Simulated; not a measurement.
# Infrared spectrum of SnSe₂ from first principles

A single layer of SnSe₂ with a hexagonal cell, 3.2 Å from its lowest to its highest nuclei; a = 3.770 Å in the plane. Zone-centre modes computed with LDA by linear response (a plane-wave cutoff of 420 eV and 9 × 9 × 1 k-points). Each line is drawn with a width of 8 cm⁻¹, chosen for the plot; the lines are those of transverse modes.

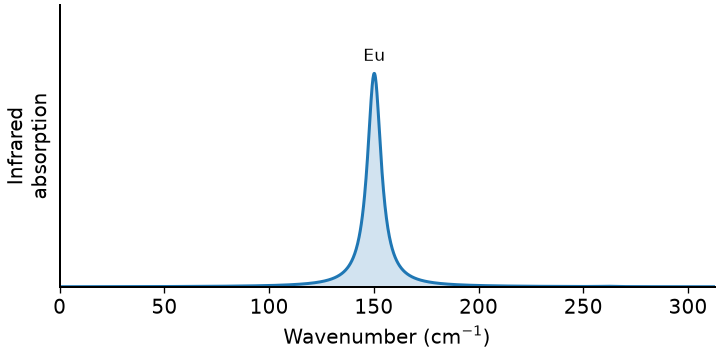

The primitive cell has three atoms, so there are 6 optical modes at the zone centre; they fall on four frequencies. Only the Eu mode at 150.2 cm⁻¹ shows in the infrared spectrum.

| frequency (cm⁻¹) | modes | symmetry | infrared (strongest = 100) |
| --- | --- | --- | --- |
| 110.9 | 2 | Eg | 0 |
| 150.2 | 2 | Eu | 100 |
| 187.8 | 1 | A1g | 0 |
| 261.5 | 1 | A2u | 0.2 |

Measured cost: 3.7 min on 2 threads of Arm Neoverse V1, shared host (DFPT phonons, LDA, SnSe2, 3 atoms, k-mesh 9×9×1, cutoff 420 eV).
